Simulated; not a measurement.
# Rings in amorphous germanium

Amorphous germanium at 5.08 g/cm³. 75 atoms were melted at 3500 K with Tersoff's potential (1989) and cooled to 700 K at 20 K/ps; the structure is a snapshot at 700 K.

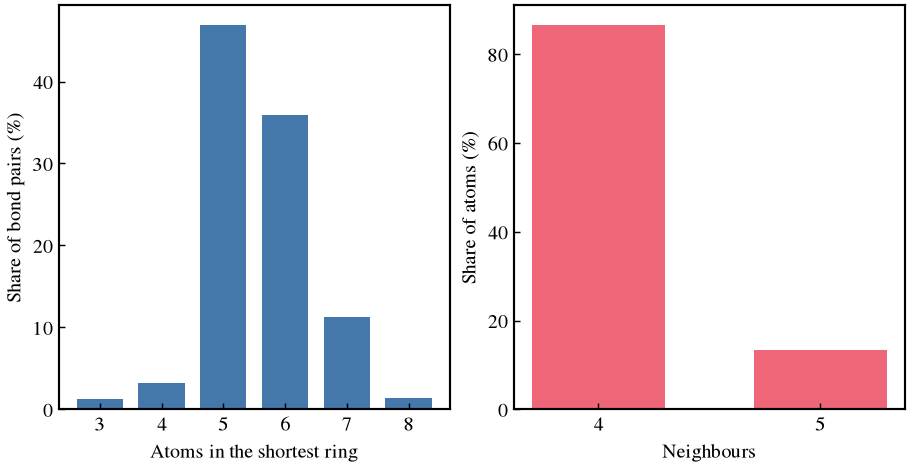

For every two bonds that meet at an atom, the left panel takes the smallest closed loop of bonds that runs through both. In crystalline silicon, germanium and diamond this is always a ring of six. Here 36 % of the pairs close in six atoms, 47 % in five and 11 % in seven. 87 % of the atoms have four neighbours and 13 % five. Odd rings can't occur in a diamond lattice, so they measure how far the network is from a crystal. Carefully made models of amorphous silicon and germanium hold more sixes than fives; so fast a quench doesn't get there.

Values given without a source come from calculations.

The run (SCF and DOS, PBE, Ge, 75 atoms, k-mesh 1×1×1, cutoff 420 eV) took 29 s on 4 threads of Intel Xeon Platinum 8488C (Sapphire Rapids), shared host.
